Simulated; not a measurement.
CH₈BClSi₂: several calculations on one system

**1. Relaxation**

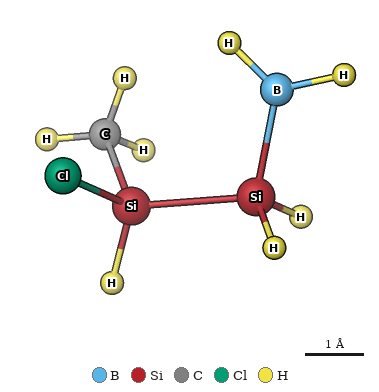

CH8BClSi2, before the relaxation. Style: ball-and-stick. Shown at a tilt.

The run was meant to prepare an end point of a later path (torsion) calculation, from a guessed geometry; whether the relaxed structure still is that end point isn't judged here.

Theory: RKS BHLYP-D4/def2-SVP.

Input
```yaml
crystal:
  periodic: [false, false, false]
  atoms:
    - { symbol: B, position_ang: [-0.4714, 1.5787, 1.4781] }
    - { symbol: Si, position_ang: [-1.1631, 0.9097, -0.2216] }
    - { symbol: Si, position_ang: [0.3936, -0.3696, -1.1405] }
    - { symbol: C, position_ang: [0.9028, -1.7594, 0.0377] }
    - { symbol: Cl, position_ang: [2.1468, 0.7704, -1.4749] }
    - { symbol: H, position_ang: [-1.2133, 2.3472, 2.1075] }
    - { symbol: H, position_ang: [0.5895, 1.3504, 1.8539] }
    - { symbol: H, position_ang: [-2.3276, 0.1231, 0.0064] }
    - { symbol: H, position_ang: [-1.4693, 2.0381, -1.0918] }
    - { symbol: H, position_ang: [-0.0524, -0.9178, -2.3798] }
    - { symbol: H, position_ang: [1.604, -2.4115, -0.3868] }
    - { symbol: H, position_ang: [-0.0649, -2.3656, 0.2394] }
    - { symbol: H, position_ang: [1.1459, -1.3285, 0.987] }
basis:
  gaussian: { orbitals: def2-SVP }
hamiltonian:
  xc: { name: BHLYP }
  dispersion: d4
relax:
  f_tol: 0.015
  max_steps: 40
```

Command:
```bash
dft run input.yaml --threads 2 --pin off --max-ram 3072MiB --backend cpu --events-out ev --progress --plain --runs-dir out
```

Q: Predict the outcome.

A: The energy falls by 13.8 kcal/mol in 32 accepted moves (37 points after the start). The largest force component goes from 3.9 to 0.014 eV/Å. The line search rejected the trial steps at points 4, 11, 19, 31, 34 of the run, counted from 0. The forces were under the threshold at step 32 (counted from 0), but the run went on from there. The largest move after the best rigid fit is that of H6, 1.85 Å. By element the largest moves are H 1.85 Å, Cl 1.05 Å, B 0.58 Å, C 0.42 Å, Si 0.39 Å. Near-neighbour distances that change, for instance: Si2–Si3 2.215 → 2.353 Å, C4–H12 1.160 → 1.095 Å, Si2–H8 1.424 → 1.487 Å, B1–Si2 1.953 → 2.010 Å. Among the angles between lasting bonds that change: H11–C4–H13 117.3° → 108.4°, B1–Si2–Si3 108.1° → 100.0°, Si2–Si3–Cl5 109.7° → 103.5°. Among other motions, groups turn about B1–Si2 by about 85°, Si2–Si3 by about 50°.

History of the run:

```tsv
step	E − E(0), kcal/mol	largest force component, eV/Å	note
0	0.00	3.8744	
1	-9.94	1.2563	
2	-11.16	0.3838	
3	-11.41	0.1560	
4	-11.39	0.2979	rejected
5	-11.74	0.0526	
6	-11.90	0.0748	
7	-12.03	0.2542	
8	-12.45	0.1189	
9	-12.78	0.0830	
10	-12.81	0.5701	
11	-11.27	1.0503	rejected
13	-13.25	0.1010	
14	-13.38	0.1948	
16	-13.50	0.0290	
17	-13.52	0.0557	
19	-13.57	0.2018	rejected
20	-13.60	0.1124	
21	-13.65	0.1388	
23	-13.69	0.0295	
24	-13.71	0.0263	
26	-13.73	0.0671	
27	-13.74	0.0268	
28	-13.75	0.0176	
30	-13.76	0.0348	
31	-13.75	0.0544	rejected
33	-13.76	0.0152	
34	-13.75	0.0646	rejected
36	-13.76	0.0183	
37	-13.76	0.0137
```

The structure at the end:

```xyz
13

B    -0.3681    2.0964    1.2282
Si   -1.3604    0.7719    0.0873
Si    0.4533   -0.3311   -0.9287
C     0.7760   -2.0408   -0.2516
Cl    2.1044    0.8775   -0.4291
H    -0.1630    3.2131    0.8497
H     0.0594    1.7700    2.2983
H    -2.1498   -0.2265    0.8553
H    -2.2382    1.3709   -0.9495
H     0.3916   -0.3585   -2.4073
H     1.7060   -2.4498   -0.6556
H    -0.0452   -2.7127   -0.5211
H     0.8544   -2.0151    0.8386
```

After the run, drawn alike:

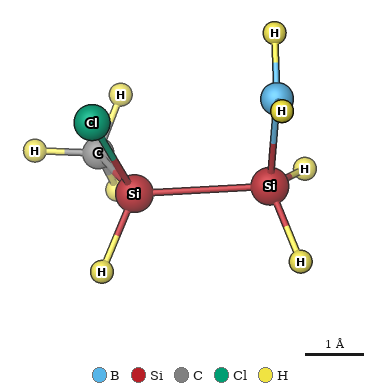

**2. Relaxation**

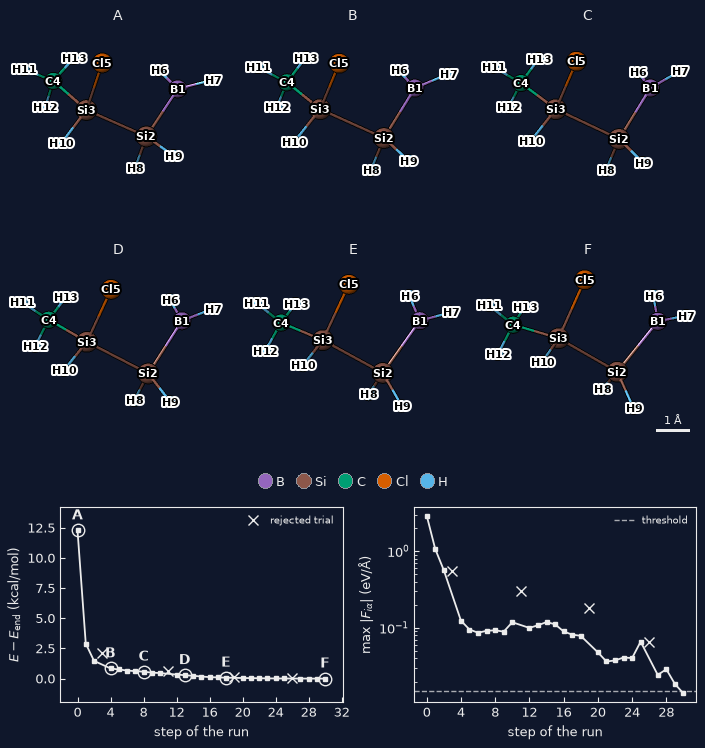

Frames of a relaxation of CH₈BClSi₂, marked on the history of the run. The picture is a ball-and-stick view, seen from a free direction.

The run was meant to prepare an end point of a later path (torsion) calculation, from a guessed geometry; whether the relaxed structure still is that end point isn't judged here.

All numbers below come from an electronic-structure code, RKS BHLYP-D4/def2-SVP.

Input file:
```yaml
crystal:
  periodic: [false, false, false]
  atoms:
    - { symbol: B, position_ang: [-0.4714, 1.5787, 1.4781] }
    - { symbol: Si, position_ang: [-1.1631, 0.9097, -0.2216] }
    - { symbol: Si, position_ang: [-2.99768, -0.25836, 0.19581] }
    - { symbol: C, position_ang: [-4.2616, 0.78898, 1.13634] }
    - { symbol: Cl, position_ang: [-2.53331, -1.88209, 1.47371] }
    - { symbol: H, position_ang: [-1.2133, 2.3472, 2.1075] }
    - { symbol: H, position_ang: [0.5895, 1.3504, 1.8539] }
    - { symbol: H, position_ang: [-1.49807, 2.00216, -1.07078] }
    - { symbol: H, position_ang: [-0.15604, 0.06318, -0.84891] }
    - { symbol: H, position_ang: [-3.57674, -0.75992, -1.0077] }
    - { symbol: H, position_ang: [-5.16069, 0.27943, 1.30697] }
    - { symbol: H, position_ang: [-4.49353, 1.69065, 0.44511] }
    - { symbol: H, position_ang: [-3.77704, 1.22594, 1.98499] }
basis:
  gaussian: { orbitals: def2-SVP }
hamiltonian:
  xc: { name: BHLYP }
  dispersion: d4
relax:
  f_tol: 0.015
  max_steps: 40
```

Launched with:
```bash
dft run input.yaml --threads 2 --pin off --max-ram 3072MiB --backend cpu --events-out ev --progress --plain --runs-dir out
```

Describe the path.

Answer. Cl5 moves most after the best rigid fit: 1.10 Å. By element the largest moves are Cl 1.10 Å, H 0.90 Å, B 0.49 Å, C 0.44 Å, Si 0.32 Å. Some distances before and after: Si2–Si3 2.215 → 2.353 Å, C4–H12 1.160 → 1.094 Å, Si2–H8 1.424 → 1.486 Å, B1–Si2 1.953 → 2.008 Å. Bond angles that change, for instance: H11–C4–H13 117.3° → 108.5°, B1–Si2–Si3 108.1° → 100.0°, Si2–Si3–Cl5 109.7° → 103.5°. Among other motions, groups turn about Si2–Si3 by about 50°, B1–Si2 by about 20°. The energy falls by 12.3 kcal/mol in 26 accepted moves (30 points after the start). Largest force component: 2.9 eV/Å at the start, 0.014 eV/Å at the end. The line search rejected the trial steps at points 3, 11, 19, 26 of the run, counted from 0. The run took 2.4 min on 2 threads of Arm Neoverse V1, with other jobs on the host, peak memory 0.3 GiB. From step 0 to 4: H7 moves most (0.21 Å), energy −11.4 kcal/mol. From step 4 to 8: H7 moves most (0.24 Å), energy −0.27 kcal/mol. From step 8 to 13: Cl5 moves most (0.34 Å), energy −0.29 kcal/mol. From step 13 to 18: Cl5 moves most (0.32 Å), energy −0.21 kcal/mol. From step 18 to 30: H6 moves most (0.29 Å), energy −0.08 kcal/mol.

**3. Path**

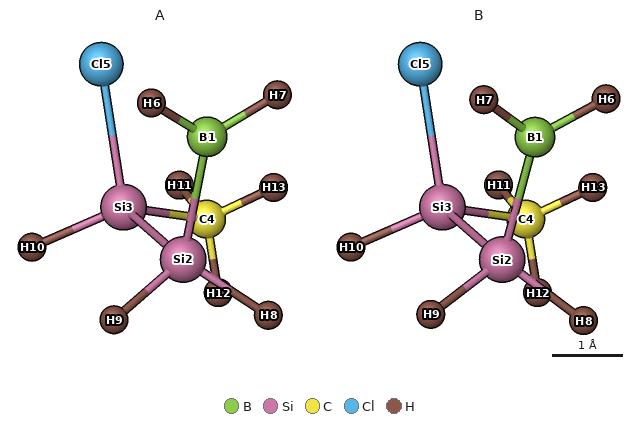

The two relaxed end points of a path for CH₈BClSi₂. Style: ball-and-stick. Shown from a free direction.

Method: RKS BHLYP-D4/def2-SVP.

Set-up: 5 movable images; climbing image; force threshold 0.05 eV/Å; iteration limit 60.

Start:
```xyz
13

B    -0.4045    2.0797    1.2451
Si   -1.3603    0.7752    0.0511
Si    0.4845   -0.3192   -0.9171
C     0.7784   -2.0396   -0.2541
Cl    2.1206    0.8765   -0.3427
H    -0.1831    3.2010    0.8902
H    -0.0155    1.7364    2.3245
H    -2.1789   -0.2315    0.7765
H    -2.1996    1.3922   -1.0068
H     0.4743   -0.3250   -2.3972
H     1.7207   -2.4459   -0.6315
H    -0.0348   -2.7047   -0.5618
H     0.8188   -2.0299    0.8384
```

End:
```xyz
13

B    -0.4014    2.0353    1.2728
Si   -1.3632    0.7867    0.0281
Si    0.4742   -0.3185   -0.9414
C     0.7855   -2.0163   -0.2322
Cl    2.1116    0.9001   -0.4243
H    -0.0061    1.6407    2.3322
H    -0.1791    3.1712    0.9708
H    -2.2146   -0.2198    0.7142
H    -2.1723    1.4505   -1.0239
H     0.4444   -0.3697   -2.4195
H     1.7260   -2.4242   -0.6123
H    -0.0264   -2.6962   -0.5085
H     0.8419   -1.9748    0.8586
```

**Predict the minimum-energy path and its barrier.**

The two ends have the same energy, and the highest point, image 3, lies 2.13 kcal/mol above the start. The motion is a rotation about the B1–Si2 bond by about 180°. No bond forms or breaks between the ends. Bond angles that change up to the highest image, for instance: B1–Si2–Si3 100.0° → 111.8°, B1–Si2–H9 115.0° → 108.3°. The band is converged. At the top, the vibrational analysis gives one imaginary mode (150i cm⁻¹), as a transition state must have.

Energies of the converged images:

| image | path (Å) | E (kcal/mol) |
| --- | --- | --- |
| 0 | 0.00 | 0.00 |
| 1 | 1.07 | 0.08 |
| 2 | 2.15 | 1.08 |
| 3 | 3.23 | 2.13 |
| 4 | 4.47 | 1.41 |
| 5 | 5.71 | 0.31 |
| 6 | 6.95 | 0.00 |

The geometry at the top of the path:

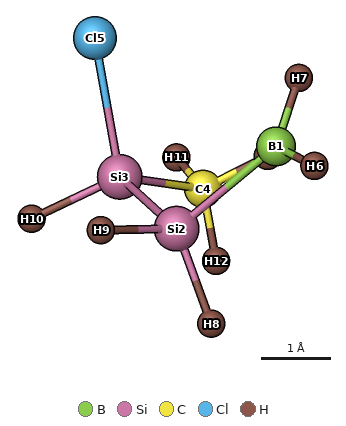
